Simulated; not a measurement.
# BiH₂I with the probe HF: a probe moved round a molecule

A grid of calculations on BiH₂I with the probe HF, to see where the energy is lowest and how it rises around there.

Computed with an electronic-structure code. Level: RHF-MP2, frozen core/def2-SVPD.

**1. Where the work starts**

4 atoms, charge 0, spin multiplicity 1.

Atoms are counted from 1 here; the program's logs count them from 0.

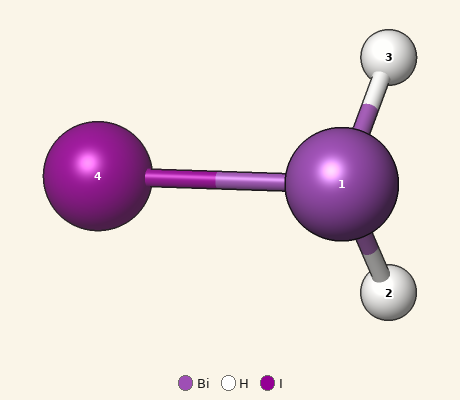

The starting geometry (colours as in the key); atoms are numbered from 1 in the order of the file.

Geometry (Å):

```xyz
4
BiH2I
Bi    0.1051    0.1931    0.9086
H     1.5470    0.1640   -0.1384
H    -0.5818    1.4413   -0.1631
I    -1.0702   -1.7984   -0.6071
```

**2. Geometry optimisation**

The input, input.yaml:

```yaml
crystal:
  periodic: [false, false, false]
  atoms:
    - { symbol: Bi, position_ang: [0.10508, 0.1931, 0.90857] }
    - { symbol: H, position_ang: [1.547, 0.16396, -0.1384] }
    - { symbol: H, position_ang: [-0.58183, 1.44133, -0.16306] }
    - { symbol: I, position_ang: [-1.07024, -1.79839, -0.60711] }
basis:
  gaussian: { orbitals: def2-SVPD }
hamiltonian:
  xc: hf
output:
  forces: true
correlation:
  method: mp2
relax:
  f_tol: 0.003
  max_steps: 120
```

The run is started by

```console
$ dft run input.yaml --threads 1 --pin off --max-ram 2560MiB --backend cpu --events-out ev --progress --plain --runs-dir out
```

What it wrote, shortened:

```text
Warning: RAYON_NUM_THREADS=1 ignored (pool sized by the plan → 1); use --threads N
[...]
Functional definition: HF
[...]
1117 factors; integrals over basis functions are off by at most 2.4e-4 eV
[...]
mean field -13915.45415146 eV, -511.3835078327 hartree, gradient 1.3e-6 eV, S^2 0.000000; 0 other end points of the search recorded, 0 dependent functions left out
8 core orbitals not correlated: weight in the atoms' cores, before any rotation towards them, 1.000 or more for the frozen orbitals, at most 0.000 for the correlated occupied ones
reference -13915.45415146 eV, -511.3835078327 hartree; 17, 17 occupied and 58, 58 virtual orbitals, 1117 factors
second order -7.00308291 eV of doubles, -0.00000000 eV of singles
[...]
relax step   1: F+E_penalty+E_count = -13922.45723437 eV  Δ(F+E_penalty+E_count) = +0.000e0 eV  max|allowed force component| = 7.286e-1 eV/Å  Δτ_max = 0.0000 Å  (52 SCF iters, accepted)
[...]
relax step   4: F+E_penalty+E_count = -13922.50574777 eV  Δ(F+E_penalty+E_count) = -1.538e-3 eV  max|allowed force component| = 8.662e-3 eV/Å  Δτ_max = 0.0108 Å  (52 SCF iters, accepted)
[...]
relax step   5: F+E_penalty+E_count = -13922.50576863 eV  Δ(F+E_penalty+E_count) = -2.086e-5 eV  max|allowed force component| = 2.718e-3 eV/Å  Δτ_max = 0.0022 Å  (36 SCF iters, accepted)
[...]
1117 factors; integrals over basis functions are off by at most 2.4e-4 eV
[...]
mean field -13915.51670549 eV, -511.3858066506 hartree, gradient 3.3e-6 eV, S^2 0.000000; 1 other end points of the search recorded, 0 dependent functions left out
8 core orbitals not correlated: weight in the atoms' cores, before any rotation towards them, 1.000 or more for the frozen orbitals, at most 0.000 for the correlated occupied ones
reference -13915.51670549 eV, -511.3858066506 hartree; 17, 17 occupied and 58, 58 virtual orbitals, 1117 factors
second order -6.98906315 eV of doubles, -0.00000000 eV of singles
[...]
Total energy: -13922.50576863 eV, -511.6426499839 hartree
Atom 0 at     0.111809     0.203880     0.889737 Å, force     0.000483     0.000772    -0.002718 eV/Å
Atom 1 at     1.579159     0.193983    -0.121207 Å, force    -0.001449     0.000487     0.001186 eV/Å
Atom 2 at    -0.571040     1.482748    -0.146331 Å, force     0.001099    -0.001035     0.001226 eV/Å
Atom 3 at    -1.119918    -1.880611    -0.622199 Å, force    -0.000134    -0.000225     0.000305 eV/Å
Dipole moment:     0.244499     0.416620     0.446147 e Å
Checks for a lower state left out: cluster_reference
```

It took 50 s on 1 thread of Arm Neoverse N1, shared host; peak memory 0.21 GiB.

Along the way:

```csv
step,energy from step 1 (eV),largest force component (eV/Å)
1,0.0000,0.7286
2,-0.0194,0.5062
3,-0.0470,0.1239
4,-0.0485,0.0087
5,-0.0485,0.0027
```

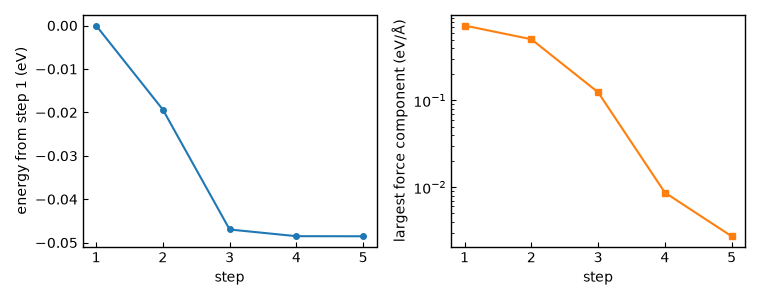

Energy and largest force along the relaxation.

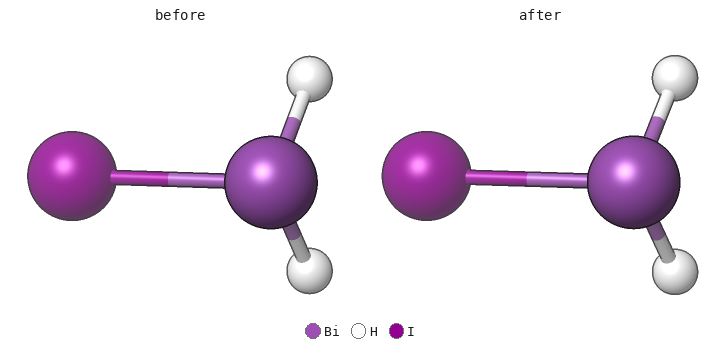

The geometry before (left) and after (right).

Close pairs (by a distance rule), those that changed most:

```csv
bond,before (Å),after (Å),change (Å)
Bi1–I4,2.765,2.855,+0.090
Bi1–H3,1.783,1.782,-0.001
Bi1–H2,1.782,1.782,-0.000
```

**3. Reference run: HF, relaxed**

The input, input.yaml:

```yaml
crystal:
  periodic: [false, false, false]
  atoms:
    - { symbol: F, position_ang: [0.0, 0.0, 0.0] }
    - { symbol: H, position_ang: [0.0, 0.0, 1.01] }
basis:
  gaussian: { orbitals: def2-SVPD }
hamiltonian:
  xc: hf
output:
  forces: true
correlation:
  method: mp2
relax:
  f_tol: 0.003
  max_steps: 120
```

The run is started by

```console
$ dft run input.yaml --threads 1 --pin off --max-ram 2560MiB --backend cpu --events-out ev --progress --plain --runs-dir out
```

What it wrote, shortened:

```text
Warning: RAYON_NUM_THREADS=1 ignored (pool sized by the plan → 1); use --threads N
[...]
[... 1 set-up line as earlier in the session ...]
[...]
314 factors; integrals over basis functions are off by at most 2.8e-4 eV
[...]
mean field -2719.32783211 eV, -99.9334546034 hartree, gradient 4.4e-7 eV, S^2 0.000000; 0 other end points of the search recorded, 0 dependent functions left out
1 core orbitals not correlated: weight in the atoms' cores, before any rotation towards them, 1.000 or more for the frozen orbitals, at most 0.000 for the correlated occupied ones
reference -2719.32783211 eV, -99.9334546034 hartree; 4, 4 occupied and 26, 26 virtual orbitals, 314 factors
second order -5.93402037 eV of doubles, -0.00000000 eV of singles
[...]
relax step   1: F+E_penalty+E_count = -2725.26185248 eV  Δ(F+E_penalty+E_count) = +0.000e0 eV  max|allowed force component| = 3.795e0 eV/Å  Δτ_max = 0.0000 Å  (37 SCF iters, accepted)
[...]
314 factors; integrals over basis functions are off by at most 1.4e-4 eV
mean field -2719.64037066 eV, -99.9449401831 hartree, gradient 1.0e-6 eV, S^2 0.000000; 1 other end points of the search recorded, 0 dependent functions left out
1 core orbitals not correlated: weight in the atoms' cores, before any rotation towards them, 1.000 or more for the frozen orbitals, at most 0.000 for the correlated occupied ones
reference -2719.64037066 eV, -99.9449401831 hartree; 4, 4 occupied and 26, 26 virtual orbitals, 314 factors
second order -5.80415395 eV of doubles, -0.00000000 eV of singles
[...]
Total energy: -2725.44452461 eV, -100.1582389067 hartree
Atom 0 at     0.000000    -0.000000     0.043361 Å, force    -0.000000    -0.000000     0.000927 eV/Å
Atom 1 at    -0.000000     0.000000     0.966639 Å, force     0.000000     0.000000    -0.000927 eV/Å
Dipole moment:     0.000000     0.000000     0.382933 e Å
Checks for a lower state left out: cluster_reference
```

It took 1.5 s on 1 thread of Arm Neoverse N1, shared host; peak memory 0.08 GiB.

Relaxation path:

```csv
step,energy from step 1 (eV),largest force component (eV/Å)
1,0.0000,3.7954
2,-0.1682,1.2448
3,-0.1816,0.3656
4,-0.1826,0.0671
5,-0.1827,0.0009
```

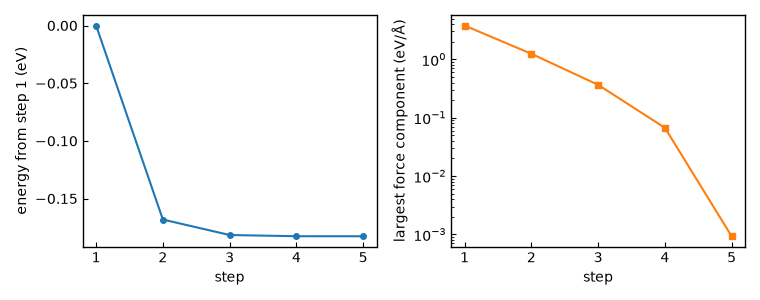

Energy and largest force along the relaxation.

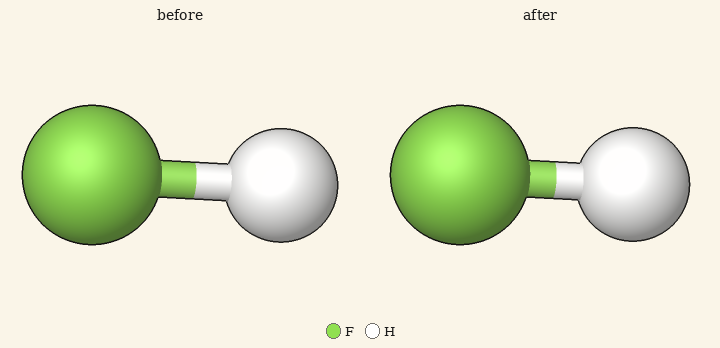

Before and after, at one scale.

The bond:

```csv
bond,before (Å),after (Å),change (Å)
F1–H2,1.010,0.923,-0.087
```

**4. Setting up the map**

The probe is moved over a plane parallel to the molecule's main plane, 2.64 Å above it (x and y are the axes of that plane, centred on the molecule).

First coordinate, x of the probe's F atom: 15 values from −3.43 Å. Second coordinate, y of the probe's F atom: 13 values from −2.94 Å.

Nothing else is relaxed (molecule and probe rigid, the probe upright with F nearest the plane). Energies count from molecule and probe far apart, each relaxed in its own basis (no counterpoise correction). Points are written as (first, second).

The probe HF moves over a plane: parallel to the molecule's main plane, 2.64 Å above it. The molecule is turned into the frame of its main axes, as the inputs below show.

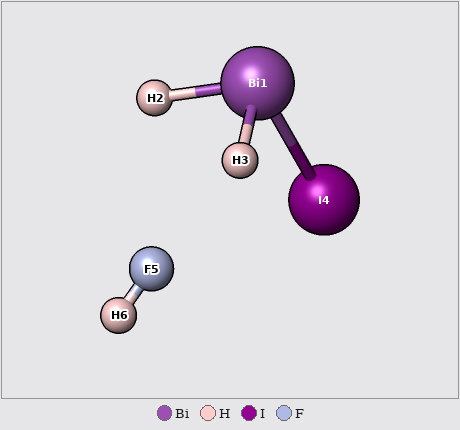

The geometry at (0.49 Å, −0.49 Å).

Of the runs on the grid, 2 are shown in the steps below; the others differ only in the two coordinates.

**5. Grid point (−2.45 Å, 0.00 Å)**

The input, input.yaml:

```yaml
crystal:
  periodic: [false, false, false]
  atoms:
    - { symbol: Bi, position_ang: [-0.421166, -1.0e-06, -0.817508] }
    - { symbol: H, position_ang: [-0.925363, -1.253482, 0.344296] }
    - { symbol: H, position_ang: [-0.925349, 1.253488, 0.344294] }
    - { symbol: I, position_ang: [2.271878, -5.0e-06, 0.128918] }
    - { symbol: F, position_ang: [-2.45, 0.0, 2.64] }
    - { symbol: H, position_ang: [-2.45, 0.0, 3.563278] }
basis:
  gaussian: { orbitals: def2-SVPD }
hamiltonian:
  xc: hf
output:
  forces: true
correlation:
  method: mp2
```

The run is started by

```console
$ dft run input.yaml --threads 1 --pin off --max-ram 2560MiB --backend cpu --events-out ev --progress --plain --runs-dir out
```

What it wrote, shortened:

```text
Warning: RAYON_NUM_THREADS=1 ignored (pool sized by the plan → 1); use --threads N
[...]
[... 1 set-up line as earlier in the session ...]
[...]
1307 factors; integrals over basis functions are off by at most 1.1e-3 eV
[...]
mean field -16635.16370743 eV, -611.3309905293 hartree, gradient 8.2e-6 eV, S^2 0.000000; 0 other end points of the search recorded, 0 dependent functions left out
9 core orbitals not correlated: weight in the atoms' cores, before any rotation towards them, 1.000 or more for the frozen orbitals, at most 0.000 for the correlated occupied ones
reference -16635.16370743 eV, -611.3309905293 hartree; 21, 21 occupied and 84, 84 virtual orbitals, 1307 factors
second order -12.84031066 eV of doubles, -0.00000000 eV of singles
[...]
Total energy: -16648.00401809 eV, -611.8028632425 hartree
Atom 0 at    -0.421166    -0.000001    -0.817508 Å, force    -0.074428     0.000009     0.052659 eV/Å
Atom 1 at    -0.925363    -1.253482     0.344296 Å, force     0.022790     0.025952    -0.026463 eV/Å
Atom 2 at    -0.925349     1.253488     0.344294 Å, force     0.022782    -0.025957    -0.026470 eV/Å
Atom 3 at     2.271878    -0.000005     0.128918 Å, force     0.030819    -0.000004     0.012974 eV/Å
Atom 4 at    -2.450000     0.000000     2.640000 Å, force    -0.015031    -0.000000    -0.047459 eV/Å
Atom 5 at    -2.450000     0.000000     3.563278 Å, force     0.013068     0.000000     0.034760 eV/Å
Dipole moment:    -0.634927     0.000001     0.094701 e Å
```

Run time: 15 s. Hardware: 1 thread of Arm Neoverse N1, shared host; peak memory 0.32 GiB.

On the map this point reads −433 cm⁻¹.

**6. Point (0.49 Å, −0.49 Å)**

input.yaml, as its differences from that of step 5:

```diff
@@ -7,4 +7,4 @@
     - { symbol: I, position_ang: [2.271878, -5.0e-06, 0.128918] }
-    - { symbol: F, position_ang: [-2.45, 0.0, 2.64] }
-    - { symbol: H, position_ang: [-2.45, 0.0, 3.563278] }
+    - { symbol: F, position_ang: [0.49, -0.49, 2.64] }
+    - { symbol: H, position_ang: [0.49, -0.49, 3.563278] }
 basis:
```

The run is started by

```console
$ dft run input.yaml --threads 1 --pin off --max-ram 2560MiB --backend cpu --events-out ev --progress --plain --runs-dir out
```

What it wrote, shortened:

```text
Warning: RAYON_NUM_THREADS=1 ignored (pool sized by the plan → 1); use --threads N
[...]
[... 1 set-up line as earlier in the session ...]
[...]
1307 factors; integrals over basis functions are off by at most 1.0e-3 eV
[...]
mean field -16634.95602213 eV, -611.3233582351 hartree, gradient 8.0e-6 eV, S^2 0.000000; 0 other end points of the search recorded, 0 dependent functions left out
9 core orbitals not correlated: weight in the atoms' cores, before any rotation towards them, 1.000 or more for the frozen orbitals, at most 0.000 for the correlated occupied ones
reference -16634.95602213 eV, -611.3233582351 hartree; 21, 21 occupied and 84, 84 virtual orbitals, 1307 factors
second order -12.94607522 eV of doubles, -0.00000000 eV of singles
[...]
Total energy: -16647.90209735 eV, -611.7991177243 hartree
Atom 0 at    -0.421166    -0.000001    -0.817508 Å, force     0.050757    -0.014030     0.062615 eV/Å
Atom 1 at    -0.925363    -1.253482     0.344296 Å, force    -0.002722     0.008561    -0.042132 eV/Å
Atom 2 at    -0.925349     1.253488     0.344294 Å, force    -0.005978     0.000259    -0.007444 eV/Å
Atom 3 at     2.271878    -0.000005     0.128918 Å, force     0.150110     0.050385    -0.312502 eV/Å
Atom 4 at     0.490000    -0.490000     2.640000 Å, force    -0.179961    -0.039764     0.232845 eV/Å
Atom 5 at     0.490000    -0.490000     3.563278 Å, force    -0.012205    -0.005411     0.066618 eV/Å
Dipole moment:    -0.585494    -0.025941     0.170370 e Å
```

Run time: 16 s. Hardware: 1 thread of Arm Neoverse N1, shared host; peak memory 0.32 GiB.

On the map this point reads 389 cm⁻¹.

**7. The map**

105 points were computed, 90 more follow by symmetry. Energies in cm⁻¹, from molecule and probe far apart, each relaxed in its own basis (no counterpoise correction):

| y of the probe's F atom (Å) ↓, x of the probe's F atom (Å) → | −3.43 | −2.94 | −2.45 | −1.96 | −1.47 | −0.98 | −0.49 | 0.00 | 0.49 | 0.98 | 1.47 | 1.96 | 2.45 | 2.94 | 3.43 |
| --- | --- | --- | --- | --- | --- | --- | --- | --- | --- | --- | --- | --- | --- | --- | --- |
| 2.94 | −207 | −248 | −291 | −327 | −347 | −347 | −328 | −289 | −232 | −164 | −99 | −51 | −31 | −35 | −50 |
| 2.45 | −246 | −298 | −346 | −380 | −393 | −386 | −364 | −326 | −258 | −154 | −37 | 49 | 70 | 28 | −37 |
| 1.96 | −283 | −340 | −385 | −401 | −386 | −357 | −337 | −307 | −214 | −26 | 217 | 402 | 419 | 271 | 68 |
| 1.47 | −314 | −371 | −405 | −393 | −334 | −275 | −260 | −232 | −66 | 314 | 840 | 1249 | 1259 | 867 | 358 |
| 0.98 | −337 | −392 | −416 | −382 | −297 | −227 | −212 | −148 | 165 | 879 | 1893 | 2698 | 2703 | 1895 | 866 |
| 0.49 | −351 | −406 | −428 | −387 | −303 | −242 | −218 | −95 | 389 | 1474 | 3036 | 4295 | 4303 | 3029 | 1427 |
| 0.00 | −355 | −412 | −433 | −393 | −314 | −260 | −229 | −77 | 484 | 1737 | 3552 | 5024 | 5035 | 3547 | 1682 |
| −0.49 | −351 | −406 | −428 | −387 | −303 | −242 | −218 | −95 | 389 | 1474 | 3036 | 4295 | 4303 | 3029 | 1427 |
| −0.98 | −337 | −392 | −416 | −382 | −297 | −227 | −212 | −148 | 165 | 879 | 1893 | 2698 | 2703 | 1895 | 866 |
| −1.47 | −314 | −371 | −405 | −393 | −334 | −275 | −260 | −232 | −66 | 314 | 840 | 1249 | 1259 | 867 | 358 |
| −1.96 | −283 | −340 | −385 | −401 | −386 | −357 | −337 | −307 | −214 | −26 | 217 | 402 | 419 | 271 | 68 |
| −2.45 | −246 | −298 | −346 | −380 | −393 | −386 | −364 | −326 | −258 | −154 | −37 | 49 | 70 | 28 | −37 |
| −2.94 | −207 | −248 | −291 | −327 | −347 | −347 | −328 | −289 | −232 | −164 | −99 | −51 | −31 | −35 | −50 |

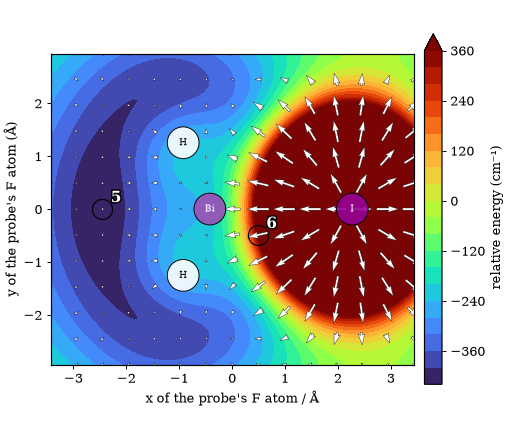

The map; numbers mark the steps of this session that print a point's run. The picture shows filled contours, arrows along the force (downhill), longer where it is stronger, labelled circles for the molecule's atoms, projected on the plane, one colour for all values above the top of the scale. Between grid points the surface is interpolated.

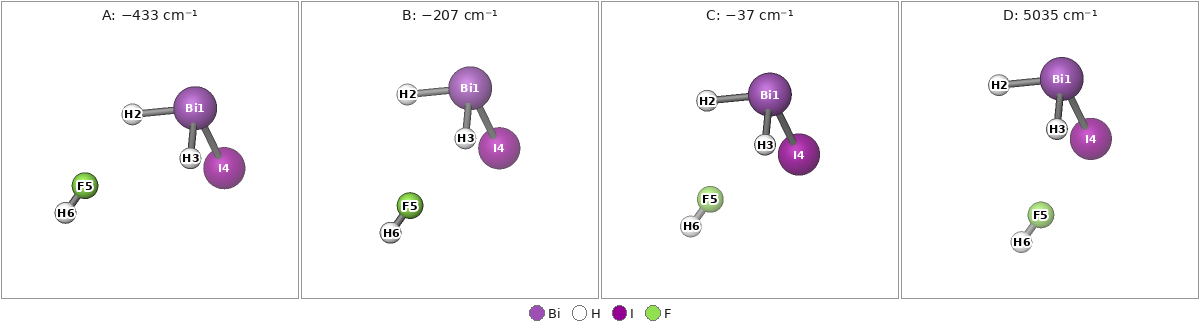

Structures on the grid, at one scale: A at (−2.45 Å, 0.00 Å); B at (−3.43 Å, 2.94 Å); C at (3.43 Å, −2.45 Å); D at (2.45 Å, 0.00 Å).

On the same grid, dipole moment (D):

| y of the probe's F atom (Å) ↓, x of the probe's F atom (Å) → | −3.43 | −2.94 | −2.45 | −1.96 | −1.47 | −0.98 | −0.49 | 0.00 | 0.49 | 0.98 | 1.47 | 1.96 | 2.45 | 2.94 | 3.43 |
| --- | --- | --- | --- | --- | --- | --- | --- | --- | --- | --- | --- | --- | --- | --- | --- |
| 2.94 | 2.88 | 2.90 | 2.92 | 2.93 | 2.93 | 2.91 | 2.87 | 2.83 | 2.79 | 2.74 | 2.70 | 2.66 | 2.62 | 2.60 | 2.58 |
| 2.45 | 2.91 | 2.94 | 2.96 | 2.98 | 2.98 | 2.96 | 2.92 | 2.87 | 2.81 | 2.75 | 2.69 | 2.64 | 2.59 | 2.55 | 2.52 |
| 1.96 | 2.94 | 2.97 | 3.01 | 3.03 | 3.04 | 3.02 | 2.97 | 2.90 | 2.83 | 2.77 | 2.70 | 2.62 | 2.55 | 2.49 | 2.45 |
| 1.47 | 2.96 | 3.00 | 3.04 | 3.08 | 3.09 | 3.07 | 3.01 | 2.94 | 2.87 | 2.80 | 2.72 | 2.62 | 2.51 | 2.42 | 2.37 |
| 0.98 | 2.98 | 3.02 | 3.07 | 3.11 | 3.12 | 3.10 | 3.04 | 2.97 | 2.90 | 2.84 | 2.76 | 2.64 | 2.50 | 2.36 | 2.29 |
| 0.49 | 2.99 | 3.03 | 3.08 | 3.12 | 3.13 | 3.11 | 3.06 | 2.99 | 2.93 | 2.87 | 2.79 | 2.67 | 2.50 | 2.33 | 2.23 |
| 0.00 | 2.99 | 3.04 | 3.08 | 3.12 | 3.13 | 3.11 | 3.06 | 3.00 | 2.94 | 2.89 | 2.81 | 2.68 | 2.50 | 2.32 | 2.20 |
| −0.49 | 2.99 | 3.03 | 3.08 | 3.12 | 3.13 | 3.11 | 3.06 | 2.99 | 2.93 | 2.87 | 2.79 | 2.67 | 2.50 | 2.33 | 2.23 |
| −0.98 | 2.98 | 3.02 | 3.07 | 3.11 | 3.12 | 3.10 | 3.04 | 2.97 | 2.90 | 2.84 | 2.76 | 2.64 | 2.50 | 2.36 | 2.29 |
| −1.47 | 2.96 | 3.00 | 3.04 | 3.08 | 3.09 | 3.07 | 3.01 | 2.94 | 2.87 | 2.80 | 2.72 | 2.62 | 2.51 | 2.42 | 2.37 |
| −1.96 | 2.94 | 2.97 | 3.01 | 3.03 | 3.04 | 3.02 | 2.97 | 2.90 | 2.83 | 2.77 | 2.70 | 2.62 | 2.55 | 2.49 | 2.45 |
| −2.45 | 2.91 | 2.94 | 2.96 | 2.98 | 2.98 | 2.96 | 2.92 | 2.87 | 2.81 | 2.75 | 2.69 | 2.64 | 2.59 | 2.55 | 2.52 |
| −2.94 | 2.88 | 2.90 | 2.92 | 2.93 | 2.93 | 2.91 | 2.87 | 2.83 | 2.79 | 2.74 | 2.70 | 2.66 | 2.62 | 2.60 | 2.58 |

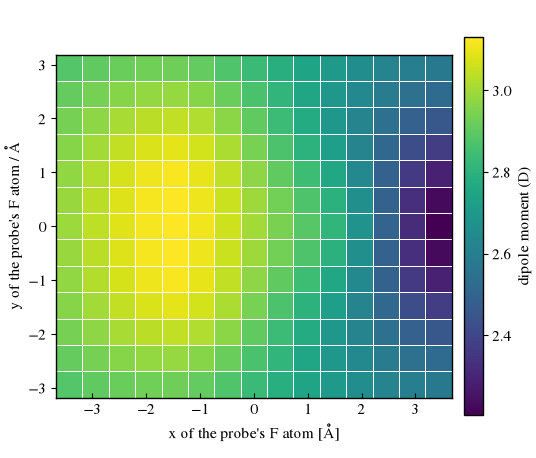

The dipole moment over the grid. The picture shows one coloured cell a grid point.

**8. Outcome**

| quantity | value |
| --- | --- |
| lowest point | (−2.45 Å, 0.00 Å), −433 cm⁻¹ |
| highest computed point | (2.45 Å, 0.00 Å), 5469 cm⁻¹ above the lowest |
| dipole moment (D) | 2.20 at (3.43 Å, 0.00 Å) to 3.13 at (−1.47 Å, 0.00 Å); 3.08 at the lowest point |
| time for the whole task | 28 min on 1 thread, shared host |

What this shows: The lowest computed point is at (−2.45 Å, 0.00 Å), −433 cm⁻¹ from molecule and probe far apart, each relaxed in its own basis (no counterpoise correction). The grid is coarse, so the lowest point of the scanned range may lie between grid points; coordinates that were held can hide deeper minima. No other kind of well shows on this grid. The highest computed point, (2.45 Å, 0.00 Å), lies 5469 cm⁻¹ above the lowest. Fitted over the points near the minimum, the curvatures are about 0.007 and 0.035 eV/Å² along the soft and the stiff direction. No counterpoise correction was made, so wells between separate parts tend to come out somewhat too deep.
